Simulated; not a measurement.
**Scatterers in a Rh chain started as a zigzag**

Aim: how strongly do single defects scatter electrons in this chain?

Main program and level: unnamed code; DFT RPBE, plane waves, PAW; relaxation of a chain's period, in the first sound run; inputs show where later runs differ.

## 1. The structure

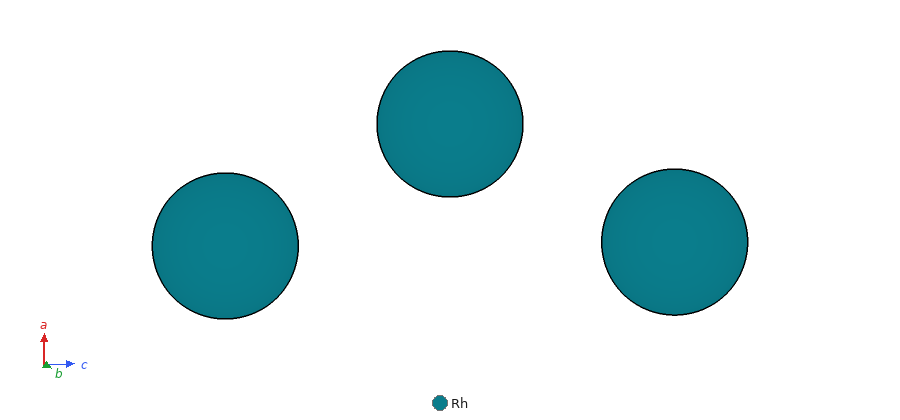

The starting structure, seen from the side, with the c axis across the page (rhodium blue). Some periodic images of atoms are drawn too.

The cell holds 2 atoms: 2 Rh. Cell: a = 9.000 Å, b = 7.500 Å, c = 4.764 Å, α = 90.0°, β = 90.0°, γ = 90.0°. Vacuum lies along a and b. The structure's axis is c.

## 2. The relaxed wire

Band widths follow the bond lengths, so the chain is relaxed first. The atoms and the third cell vector are free; the box across stays fixed as vacuum. Moments are seeded so that a magnetic state can form if it lies lower. A Fermi-Dirac smearing is set since the result may be a metal. The pressure printed is a third of the stress's trace over the whole box, vacuum included; only the stress along the axis is relaxed.

The input, input.yaml:

```yaml
crystal:
  lattice:
    - [9.0, 0.0, 0.0]
    - [0.0, 7.5, 0.0]
    - [0.0, 0.0, 4.7643852111]
  atoms:
    - { symbol: Rh, position: [0.429631429, 0.5, 0.0], spin: 1.0 }
    - { symbol: Rh, position: [0.570368571, 0.5, 0.5], spin: 1.0 }
magnetization:
  spin_polarized: true
kpoints:
  mp_grid: { grid: [1, 1, 17] }
scf:
  occupations: { method: fermi_dirac, width: 0.05 }
hamiltonian:
  xc: rpbe
relax:
  cell: { fix: [a, b, alpha, beta, gamma] }
  max_steps: 60
```

Command:

```bash
$ dft run input.yaml --threads 4 --pin off --max-ram 8192MiB --backend cpu --events-out ev --progress --plain --runs-dir out
```

Numbers of over 12 decimals in the logs are rounded to 6 here.

What it wrote:

```text
Engine: dft, aarch64-unknown-linux-gnu
Pseudopotentials: kind: paw
Pseudopotential: Rh, paw, valence charge 17, recommended cutoff 420 eV (normal), Rh.paw
Functional definition: RPBE
  parameter kappa = 0.804
  parameter beta = 0.066725
  exchange = rpbe_x(kappa = kappa, mu = beta*pi^2/3)
  correlation = pbe_c(beta = beta)
Crystal: 2 atoms, lattice volume = 321.596 Å³
Basis set: ecut = 420 eV, 6265 PW (Γ), exchange–correlation on 128×108×64 points (8 copies of the dense FFT grid, shifted against one another)
Bands: 22, of which v1, the nominal top of the filled ones, is band 17 counted from 1 (16 counted from 0)
Symmetry: 8 space group operations
Space group: Pmma (ITA 51), of the structure as read, at distance tolerance 6.9e-5 Å
Magnetic group: BNS 51.289 (UNI 387), of the structure as read, at distance tolerance 6.9e-5 Å
k-points: 9 of 17
Non-local potential: Rh, projectors of the file, l = 0: 3, l = 1: 2, l = 2: 2, l = 3: 1
PAW form: soft (Blöchl's): semilocal exchange-correlation on the pseudo side does not see the compensation charge
PAW frozen core: Rh, regenerated for the run's functional, and the local potential with it (the file was generated under x = pbe(κ = 0.804, μ = 0.219515), c = pbe(β = 0.066725))
PAW one-centre angular grid: Rh, 590 points (default); XC on 64 Gauss nodes
Initial density: superposition of atomic densities (neutral atoms: chi_scale 0, normalization atom)
Starting moments: Σ|m| = 2 μB on 2 of 2 sites
Initial wavefunctions: pseudopotential atomic-orbital guess
Functional: x = rpbe, c = pbe(β = 0.066725)
iter 1 solved again at ethr=2.39e-3 eV; its pass at ethr=3.10e-3 eV (dr2=8.11e-1 eV) is discarded
SCF iter   1: F=—  HF=-12814.293211 eV  |F-HF|=—  |Δ(HF+E_count)|=         —  Δρ=1.31e-2 (↑1.03e-2 ↓1.31e-2)  dr2=8.24e-1  dr2_m=2.25e-1  M=2.707 μB ∫|m|=2.707 μB  β_m=0.30  ethr=2.39e-3  ⟨swp⟩=1.0  Hψ=2412  notcnv=0
Mixer restart at iter 1: flushing history
preconditioner: auto → LDOS  [metal: Δε(μ)=0.044 eV  Ē_g=3.283 eV  σ=0.050 eV  W_gap=0.21  n_scr=38 (ndim 8)  ℏωp=8.8 eV  f_vac=0.699  D(μ)=9.16/eV (n_scr^D=72)]
spin=Collinear: LDOS preconditioning applied to the charge; magnetization (m = ρ↑ − ρ↓) channel mixes plain (no charge-response kernel on spin).
SCF iter   2: F=—  HF=-12814.230126 eV  |F-HF|=—  |Δ(HF+E_count)|=   6.31e-2  Δρ=1.02e-2 (↑7.80e-3 ↓1.02e-2)  dr2=3.21e-1  dr2_m=1.64e-1  M=2.901 μB ∫|m|=2.901 μB  β_m=0.61  ethr=2.39e-3  ⟨swp⟩=2.0  Hψ=456  notcnv=0
SCF iter   3: F=—  HF=-12814.423061 eV  |F-HF|=—  |Δ(HF+E_count)|=   1.93e-1  Δρ=4.04e-3 (↑3.71e-3 ↓4.04e-3)  dr2=1.71e-2  dr2_m=3.79e-2  M=3.310 μB ∫|m|=3.316 μB  β_m=0.76  ethr=9.43e-4  ⟨swp⟩=2.3  Hψ=629  notcnv=0
SCF iter   4: F=—  HF=-12814.513871 eV  |F-HF|=—  |Δ(HF+E_count)|=         —  Δρ=3.32e-3 (↑3.32e-3 ↓2.75e-3)  dr2=4.98e-3  dr2_m=2.36e-2  M=3.537 μB ∫|m|=3.554 μB  β_m=0.76  ethr=5.04e-5  ⟨swp⟩=2.8  Hψ=846  notcnv=0
Mixer restart at iter 4: flushing history
SCF iter   5: F=—  HF=-12814.517461 eV  |F-HF|=—  |Δ(HF+E_count)|=   3.59e-3  Δρ=1.42e-3 (↑9.51e-4 ↓1.42e-3)  dr2=1.47e-3  dr2_m=3.67e-3  M=3.548 μB ∫|m|=3.572 μB  β_m=0.88  ethr=1.47e-5  ⟨swp⟩=2.3  Hψ=717  notcnv=0
SCF iter   6: F=—  HF=-12814.519780 eV  |F-HF|=—  |Δ(HF+E_count)|=   2.32e-3  Δρ=4.78e-4 (↑4.78e-4 ↓3.31e-4)  dr2=1.06e-3  dr2_m=1.37e-4  M=3.553 μB ∫|m|=3.585 μB  β_m=0.77  ethr=4.33e-6  ⟨swp⟩=2.1  Hψ=799  notcnv=0
SCF iter   7: F=—  HF=-12814.519548 eV  |F-HF|=—  |Δ(HF+E_count)|=   2.32e-4  Δρ=2.46e-4 (↑6.16e-5 ↓2.46e-4)  dr2=7.55e-5  dr2_m=6.33e-5  M=3.555 μB ∫|m|=3.589 μB  β_m=0.89  ethr=3.13e-6  ⟨swp⟩=2.9  Hψ=776  notcnv=0
SCF iter   8: F=—  HF=-12814.519647 eV  |F-HF|=—  |Δ(HF+E_count)|=   9.90e-5  Δρ=6.46e-5 (↑3.43e-5 ↓6.46e-5)  dr2=1.06e-5  dr2_m=2.77e-6  M=3.555 μB ∫|m|=3.591 μB  β_m=0.82  ethr=2.22e-7  ⟨swp⟩=2.0  Hψ=717  notcnv=0
SCF iter   9: F=—  HF=-12814.519648 eV  |F-HF|=—  |Δ(HF+E_count)|=   9.82e-7  Δρ=1.97e-5 (↑1.09e-5 ↓1.97e-5)  dr2=6.58e-7  dr2_m=4.88e-7  M=3.555 μB ∫|m|=3.592 μB  β_m=0.91  ethr=3.11e-8  ⟨swp⟩=2.2  Hψ=708  notcnv=0
SCF iter  10: F=—  HF=-12814.519649 eV  |F-HF|=—  |Δ(HF+E_count)|=   1.16e-6  Δρ=6.35e-6 (↑4.44e-6 ↓6.35e-6)  dr2=2.27e-7  dr2_m=2.66e-8  M=3.555 μB ∫|m|=3.592 μB  β_m=0.80  ethr=1.94e-9  ⟨swp⟩=2.4  Hψ=786  notcnv=0
SCF iter  11: F=-12814.519649 eV  HF=-12814.519649 eV  |F-HF|=3.84e-9  |Δ(HF+E_count)|=   8.38e-8  Δρ=2.62e-6 (↑1.16e-6 ↓2.62e-6)  dr2=1.09e-8  dr2_m=6.98e-9  M=3.555 μB ∫|m|=3.592 μB  ethr=2.94e-10  ⟨swp⟩=2.4  Hψ=1438  notcnv=0
SCF 1 converged in 11 iterations: F = -12814.519649 eV  dr2 = 1.09e-8
  greatest PAW one-centre occupation: 1.000 electrons in one spin orbital (limit 2), on the Rh atom at site 1 (counted from 0), in its partial waves of l = 0
relax step   1: F+E_penalty+E_count = -12814.51964878 eV  Δ(F+E_penalty+E_count) = +0.000e0 eV  max|allowed force component| = 1.431e0 eV/Å  Δτ_max = 0.0000 Å  P = -1.790 GPa  Ω = 321.596 Å³  fix = [a, b, alpha, beta, gamma]  reactions: a -0.954, b -0.138 GPa  (11 SCF iters, dr2 threshold 1.00e-7 eV, accepted)
Crystal: 2 atoms, lattice volume = 310.117 Å³
Basis set: ecut = 420 eV, 6069 PW (Γ), exchange–correlation on 128×108×64 points (8 copies of the dense FFT grid, shifted against one another)
Initial density: handed on by an earlier stage of this run
Starting moments: Σ|m| = 2 μB on 2 of 2 sites; this step starts from the density that it was given
Initial wavefunctions: those handed on with the density
iter 1 solved again at ethr=6.97e-4 eV; its pass at ethr=3.10e-3 eV (dr2=2.37e-1 eV) is discarded
SCF iter   1: F=—  HF=-12814.959316 eV  |F-HF|=—  |Δ(HF+E_count)|=         —  Δρ=1.37e-2 (↑7.70e-3 ↓1.37e-2)  dr2=2.38e-1  dr2_m=1.83e-1  M=3.142 μB ∫|m|=3.153 μB  β_m=0.30  ethr=6.97e-4  ⟨swp⟩=1.0  Hψ=2395  notcnv=0
preconditioner: auto → LDOS  [metal: Δε(μ)=0.021 eV  Ē_g=3.773 eV  σ=0.050 eV  W_gap=0.10  n_scr=38 (ndim 8)  ℏωp=8.9 eV  f_vac=0.729  D(μ)=6.22/eV (n_scr^D=38)]
spin=Collinear: LDOS preconditioning applied to the charge; magnetization (m = ρ↑ − ρ↓) channel mixes plain (no charge-response kernel on spin).
SCF iter   2: F=—  HF=-12814.935645 eV  |F-HF|=—  |Δ(HF+E_count)|=   2.37e-2  Δρ=8.91e-3 (↑4.55e-3 ↓8.91e-3)  dr2=7.16e-2  dr2_m=8.81e-2  M=3.209 μB ∫|m|=3.219 μB  β_m=0.52  ethr=6.97e-4  ⟨swp⟩=2.6  Hψ=618  notcnv=0
SCF iter   3: F=—  HF=-12814.960403 eV  |F-HF|=—  |Δ(HF+E_count)|=   2.48e-2  Δρ=1.93e-3 (↑1.29e-3 ↓1.93e-3)  dr2=2.74e-3  dr2_m=6.18e-3  M=3.333 μB ∫|m|=3.340 μB  β_m=0.68  ethr=2.11e-4  ⟨swp⟩=2.1  Hψ=775  notcnv=0
[...]
relax step  11: F+E_penalty+E_count = -12816.23119337 eV  Δ(F+E_penalty+E_count) = -2.816e-1 eV  max|allowed force component| = 1.991e-1 eV/Å  Δτ_max = 0.0859 Å  P = -1.010 GPa  Ω = 182.879 Å³  energy of the carried Pulay correction = +9.497e-3 eV  fix = [a, b, alpha, beta, gamma]  reactions: a -0.533, b -0.177 GPa  (9 SCF iters, dr2 threshold 2.00e-7 eV, accepted)
relax step  12: F+E_penalty+E_count = -12816.20644003 eV  Δ(F+E_penalty+E_count) = +2.475e-2 eV  max|allowed force component| = 1.025e0 eV/Å  Δτ_max = 0.0007 Å  P = +1.812 GPa  Ω = 167.493 Å³  energy of the carried Pulay correction = +1.088e-2 eV  fix = [a, b, alpha, beta, gamma]  (10 SCF iters, dr2 threshold 2.00e-7 eV, rejected (line search))
relax step  13: F+E_penalty+E_count = -12816.29523191 eV  Δ(F+E_penalty+E_count) = -6.404e-2 eV  max|allowed force component| = 2.212e-1 eV/Å  Δτ_max = 0.0301 Å  P = -0.487 GPa  Ω = 175.427 Å³  energy of the carried Pulay correction = +1.016e-2 eV  fix = [a, b, alpha, beta, gamma]  reactions: a -0.595, b -0.176 GPa  (13 SCF iters, accepted)
relax step  14: F+E_penalty+E_count = -12816.29968532 eV  Δ(F+E_penalty+E_count) = -4.453e-3 eV  max|allowed force component| = 6.441e-2 eV/Å  Δτ_max = 0.0101 Å  P = -0.037 GPa  Ω = 174.011 Å³  energy of the carried Pulay correction = +1.028e-2 eV  fix = [a, b, alpha, beta, gamma]  reactions: a -0.029, b -0.176 GPa  (6 SCF iters, dr2 threshold 2.00e-7 eV, accepted)
relax step  15: F+E_penalty+E_count = -12816.29989156 eV  Δ(F+E_penalty+E_count) = -2.062e-4 eV  max|allowed force component| = 2.478e-3 eV/Å  Δτ_max = 0.0032 Å  P = -0.110 GPa  Ω = 174.053 Å³  energy of the carried Pulay correction = +1.028e-2 eV  fix = [a, b, alpha, beta, gamma]  reactions: a -0.160, b -0.176 GPa  (5 SCF iters, dr2 threshold 2.00e-7 eV, accepted)
Basis set: ecut = 420 eV, 3407 PW (Γ), exchange–correlation on 128×108×36 points (8 copies of the dense FFT grid, shifted against one another)
Initial wavefunctions: pseudopotential atomic-orbital guess (no wavefunctions were taken with the density)
iter 1 solved again at ethr=5.73e-7 eV; its pass at ethr=3.10e-3 eV (dr2=1.95e-4 eV) is discarded
SCF iter   1: F=—  HF=-12816.295026 eV  |F-HF|=—  |Δ(HF+E_count)|=         —  Δρ=2.04e-4 (↑2.04e-4 ↓2.00e-4)  dr2=6.86e-5  dr2_m=2.22e-6  M=2.920 μB ∫|m|=2.948 μB  β_m=0.65  ethr=5.73e-7  ⟨swp⟩=3.1  Hψ=2786  notcnv=0
preconditioner: auto → LDOS  [metal: Δε(μ)=0.028 eV  Ē_g=4.639 eV  σ=0.050 eV  W_gap=0.14  n_scr=10 (ndim 8)  ℏωp=11.9 eV  f_vac=0.662  D(μ)=4.41/eV (n_scr^D=22)]
spin=Collinear: LDOS preconditioning applied to the charge; magnetization (m = ρ↑ − ρ↓) channel mixes plain (no charge-response kernel on spin).
SCF iter   2: F=—  HF=-12816.295056 eV  |F-HF|=—  |Δ(HF+E_count)|=   2.97e-5  Δρ=6.59e-5 (↑6.59e-5 ↓5.68e-5)  dr2=4.23e-6  dr2_m=9.90e-7  M=2.921 μB ∫|m|=2.949 μB  β_m=0.50  ethr=2.02e-7  ⟨swp⟩=2.6  Hψ=767  notcnv=0
SCF iter   3: F=—  HF=-12816.295063 eV  |F-HF|=—  |Δ(HF+E_count)|=   6.84e-6  Δρ=3.55e-5 (↑3.55e-5 ↓2.89e-5)  dr2=1.14e-6  dr2_m=4.55e-7  M=2.921 μB ∫|m|=2.949 μB  β_m=0.66  ethr=1.25e-8  ⟨swp⟩=2.0  Hψ=556  notcnv=0
SCF iter   4: F=—  HF=-12816.295066 eV  |F-HF|=—  |Δ(HF+E_count)|=   3.16e-6  Δρ=1.02e-5 (↑6.13e-6 ↓1.02e-5)  dr2=6.42e-8  dr2_m=8.64e-8  M=2.921 μB ∫|m|=2.950 μB  β_m=0.80  ethr=3.35e-9  ⟨swp⟩=2.1  Hψ=615  notcnv=0
SCF iter   5: F=—  HF=-12816.295066 eV  |F-HF|=—  |Δ(HF+E_count)|=   1.91e-7  Δρ=2.12e-6 (↑1.99e-6 ↓2.12e-6)  dr2=2.05e-8  dr2_m=2.92e-9  M=2.921 μB ∫|m|=2.950 μB  β_m=0.72  ethr=1.89e-10  ⟨swp⟩=2.1  Hψ=685  notcnv=0
SCF iter   6: F=—  HF=-12816.295066 eV  |F-HF|=—  |Δ(HF+E_count)|=   1.36e-9  Δρ=7.18e-7 (↑7.18e-7 ↓7.02e-7)  dr2=1.78e-9  dr2_m=5.34e-10  M=2.921 μB ∫|m|=2.950 μB  β_m=0.73  ethr=6.03e-11  ⟨swp⟩=2.1  Hψ=582  notcnv=0
SCF iter   7: F=—  HF=-12816.295066 eV  |F-HF|=—  |Δ(HF+E_count)|=   1.66e-7  Δρ=2.51e-7 (↑2.28e-7 ↓2.51e-7)  dr2=6.81e-11  dr2_m=6.55e-11  M=2.921 μB ∫|m|=2.950 μB  β_m=0.87  ethr=5.22e-12  ⟨swp⟩=2.1  Hψ=594  notcnv=0
SCF iter   8: F=—  HF=-12816.295066 eV  |F-HF|=—  |Δ(HF+E_count)|=  3.17e-10  Δρ=5.89e-8 (↑4.67e-8 ↓5.89e-8)  dr2=1.86e-12  dr2_m=3.54e-12  M=2.921 μB ∫|m|=2.950 μB  β_m=0.93  ethr=1.00e-12  ⟨swp⟩=2.0  Hψ=562  notcnv=0
SCF iter   9: F=-12816.295066 eV  HF=-12816.295066 eV  |F-HF|=3.27e-11  |Δ(HF+E_count)|=  7.28e-12  Δρ=2.41e-8 (↑1.43e-8 ↓2.41e-8)  dr2=4.79e-13  dr2_m=3.92e-13  M=2.921 μB ∫|m|=2.950 μB  ethr=1.00e-12  ⟨swp⟩=4.4  Hψ=1753  notcnv=0
SCF 16 converged in 9 iterations: F = -12816.295066 eV  dr2 = 4.79e-13
relax step  16: F+E_penalty+E_count = -12816.29506616 eV  Δ(F+E_penalty+E_count) = +4.825e-3 eV  max|allowed force component| = 2.196e-4 eV/Å  Δτ_max = 0.0000 Å  P = -0.109 GPa  Ω = 174.053 Å³  fix = [a, b, alpha, beta, gamma]  reactions: a -0.154, b -0.181 GPa  stress off target by 8.50e-3 GPa on what of the cell is left free  SCF on the basis re-selected at this cell (its energy is not comparable with the rows above)  (9 SCF iters)
basis re-selected at this cell: Δ(F+E_penalty+E_count) = +4.825e-3 eV, ΔP = +0.001 GPa vs the last step (what re-selecting the basis moved, of the pressure what is left beyond the Pulay correction that the steps carried, after the strain that the cell walked since its last selection, with what the two solves' SCF thresholds leave and, on support functions, any second-order correction that the steps lacked; it is no measure of the basis error at this ecutwfc). The dense FFT grid was sized anew with the basis: this SCF ran on 64×54×18 points, the steps before it on 64×54×32, so part of this shift can come from that change (see relax.cell in the input reference). [rest of the remark cut]
SCF converged after 9 iterations
Magnetization: 2.9209 μB (18.4605 up, 15.5395 down)
Absolute magnetization: 2.9497 μB (∫|ρ↑−ρ↓|, with the PAW one-centre terms)
Spin contamination: 0.0093 ħ² per cell (⟨S²⟩ above its minimum at these occupations)
Per-site moments (μB) at R_I (Å): [(1.234255, 1.034230), (1.234255, 1.034230)]
Free energy (F): -12816.295066 eV
Harris-Foulkes:  -12816.295066 eV  (|F-HF|=3.27e-11)
Internal energy: -12816.257852 eV  (E = F + TS)
E sigma→0 (E₀):  -12816.276459 eV
Entropy (-TS):   -0.037214 eV (-18.607 meV/atom)
Fermi energy:    -0.208524 eV
--- Per-component energies (eV) ---
  E_band       = -903.364041
  E_kinetic    = 1144.037003
  E_local      = -11546.807005  (includes V_loc(G=0)·N_el)
  E_nonlocal   = 718.219609
  E_hartree    = 4938.687722
  E_xc         = -438.531153
  E_vxc        = -548.355740  (∫ρ·V_xc dr)
  E_paw        = -7192.979137  (= ΣΔE_a)
  E_vpaw       = -547.835272  (= ΣTr[D̂ρ^β])
  E_aug_tail   = 0.001859  (compensation charges beyond the density's cutoff)
  E_ewald      = -438.678528
  E_core_change = -0.208222  (= ΣΔE_core)
  E_smearing   = -0.037214  (= −TS)
  E_closure    = 0.000000  (closes the sum)
  Σ components = -12816.295066   (vs F -12816.295066, Δ=0.00e0)
--- Forces (eV/Å), atoms counted from 1 ---
  atom   1  Rh    -0.00021963    -0.00000000    -0.00000000
  atom   2  Rh     0.00021963     0.00000000     0.00000000
  max |Σ_I F_I| component: 2.71e-20 eV/Å
--- Stress (GPa, compression-positive) ---
       -0.154121      -0.000000       0.000000
       -0.000000      -0.181453      -0.000000
        0.000000      -0.000000       0.008498
  P = ⅓ Tr σ = -0.1090 GPa (-1.090 kbar)
--- Relaxed structure (15 steps of the walk, 14 accepted, 1 SCFs on fresh bases) ---
  F+E_penalty+E_count = -12816.29506616 eV   max|allowed force component| = 2.196e-4 eV/Å   (the final SCF, on the basis selected at the relaxed cell)
  cell:  # Å, volume = 174.0527 Å³
    - [9.0, 0, 0]
    - [0, 7.5, 0]
    - [0, 0, 2.578559]
  atoms:
    - { symbol: Rh, position: [0.380537, 0.5, 5.1481053082732195e-18] }
    - { symbol: Rh, position: [0.619463, 0.5, 0.500000] }
```

The job ended after 29 s (4 threads of Arm Neoverse V2, shared host; peak memory 0.6 GiB).

Relaxation path:

| step | energy less that of the first step (eV) | largest force component (eV/Å) | pressure (GPa) | volume (Å³) |
| --- | --- | --- | --- | --- |
| 1 | 0.0000 | 1.4315 | -1.79 | 321.60 |
| 2 | -0.4480 | 0.6620 | -0.86 | 310.12 |
| 3 | -0.7723 | 0.5726 | -0.73 | 294.76 |
| 4 | -0.9960 | 0.3999 | -0.79 | 279.32 |
| 5 | -1.0751 | 0.0858 | -0.32 | 268.06 |
| 6 | -1.0959 | 0.0420 | -0.14 | 257.91 |
| 7 | -1.1123 | 0.0253 | -0.14 | 246.10 |
| 8 | -1.1659 | 0.2301 | -0.04 | 230.40 |
| 9 | -1.1987 | 0.1710 | -0.54 | 214.63 |
| 10 | -1.4300 | 0.2490 | -0.88 | 198.96 |
| 11 | -1.7115 | 0.1991 | -1.01 | 182.88 |
| 12 | -1.6868 | 1.0245 | 1.81 | 167.49 |
| 13 | -1.7756 | 0.2212 | -0.49 | 175.43 |
| 14 | -1.7800 | 0.0644 | -0.04 | 174.01 |
| 15 | -1.7802 | 0.0025 | -0.11 | 174.05 |
| 16* | -1.7754 | 0.0002 | -0.11 | 174.05 |

Relaxation steps marked * repeat the geometry before them on a plane-wave basis chosen anew for their cell, so energy and pressure can jump there. Relaxation step 12 was tried and not accepted.

The run keeps the 8 symmetry operations that it works with, so distortions that break them were not tested.

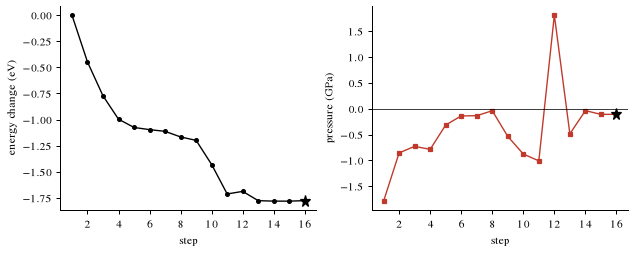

Energy and pressure along the relaxation. Stars mark steps on a basis chosen anew.

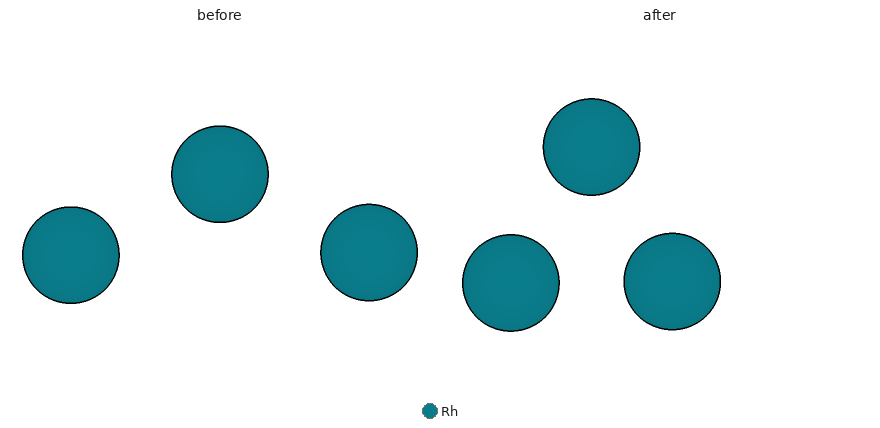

Before and after, at one scale.

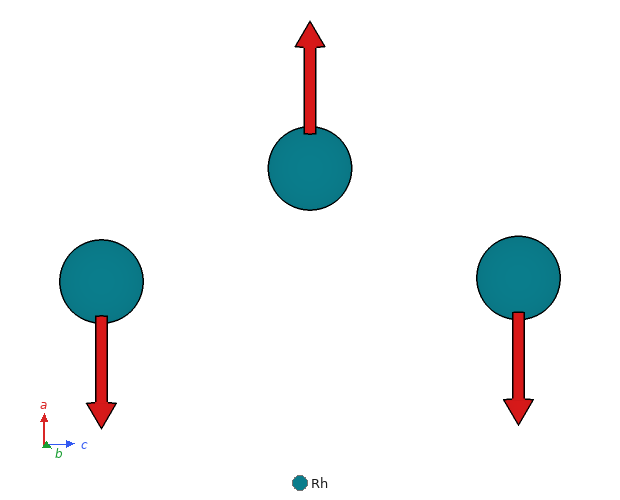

Displacements in the relaxation, exaggerated, measured against the changing cell; the longest in the cell stands for 0.44 Å. Some periodic images of atoms are drawn too.

| cell as run | before | after | change |
| --- | --- | --- | --- |
| c (Å) | 4.764 | 2.579 | -45.9 % |

The atoms that moved most (Å, along periodic axes as changes of fractional coordinates times the final cell, across vacuum about the mean position):

| atom | dx | dy | dz | length |
| --- | --- | --- | --- | --- |
| Rh1 | -0.442 | 0.000 | 0.000 | 0.442 |
| Rh2 | 0.442 | 0.000 | 0.000 | 0.442 |

Final coordinates:

```xyz
2
Lattice="9.0000 0.0000 0.0000 0.0000 7.5000 0.0000 0.0000 0.0000 2.5786" Properties=species:S:1:pos:R:3
Rh    3.4248    3.7500    0.0000
Rh    5.5752    3.7500    1.2893
```

Numbers from this step:

* energy at zero smearing: -12816.2765 eV
* total moment: 2.921 μB
* absolute moment: 2.950 μB
* cell length along the wire: 2.579 Å

Site moment by atom:

| atom | site moment (μB) |
| --- | --- |
| Rh1 | 1.23 |
| Rh2 | 1.23 |

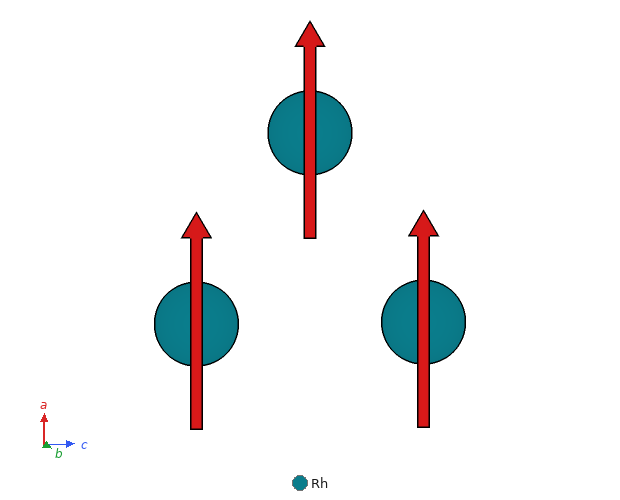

Site moment as arrows, the longest 1.23 μB. Up and down stand for the sign. Arrows give size and sign along the axis of quantisation, drawn up and down the page. Some periodic images of atoms are drawn too.

The cell's length comes to 2.579 Å with an absolute moment of 2.95 μB a cell. That is -46 % against the start, more than a small adjustment.

(Part 1 of 3 ends here.)

[Logs are printed without paths, hosts, clocks, repeated set-up lines and the standing remarks that a program may print on its own settings, such as how far it seeks lower states.]

[Hosts, paths, dates, database ids (printed as entryN), source tags and the programs' standing remarks are cut or masked in the printed files.]
